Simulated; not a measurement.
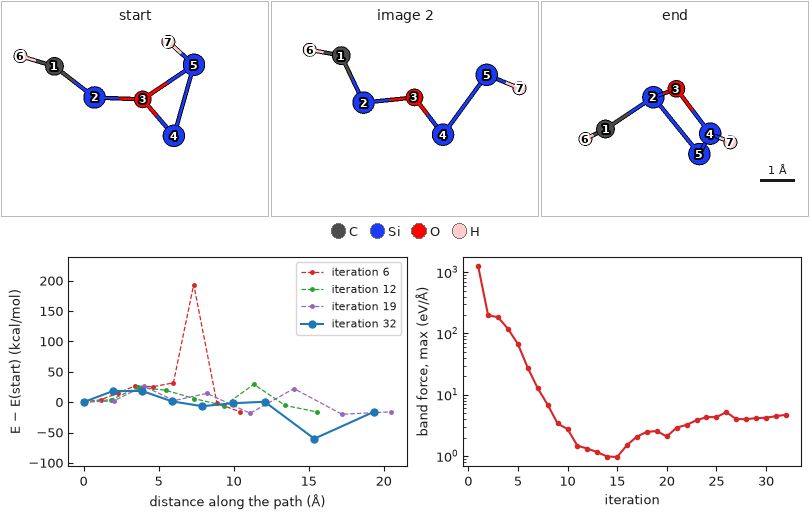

A nudged-elastic-band calculation for CH2OSi3. Images are numbered from 0 (start) to 8 (end). The plot follows the band through its iterations. Style: ball-and-stick. Shown at a tilt.

Computed with an electronic-structure code, RKS PBE-D4/STO-3G. Run with 7 movable images; climbing image; force threshold 0.03 eV/Å; iteration limit 32; starting path through a guess of the saddle point.

Q: Judge this run.

A: The result isn't final. The band hadn't converged when the run stopped after 32 iterations. The largest component of the band force went from 1200 to 4.7 eV/Å. The barrier read from it is provisional: over the last two iterations the highest image moved from 42.3 kcal/mol to 18.5 kcal/mol. The first iteration put the highest image at 8168.7 kcal/mol. Relative to the start the highest point is image 2 at +18.5 kcal/mol and the end lies at −15.9 kcal/mol, but the profile dips to −60.2 kcal/mol at image 7 on the way, so there may be more than one step; on an unconverged band the side maxima are provisional.

Limits of the set-up: STO-3G is a minimal basis, so the numbers are rough.

The PBE-D4/STO-3G path search behind this (7 atoms in its input) lasted 17 min of wall time on one thread (processor not recorded). The command was `dft run input.yaml --threads 1 --pin off --max-ram 2048MiB --backend cpu --events-out ev --progress --plain --runs-dir out`. The program was a development build.
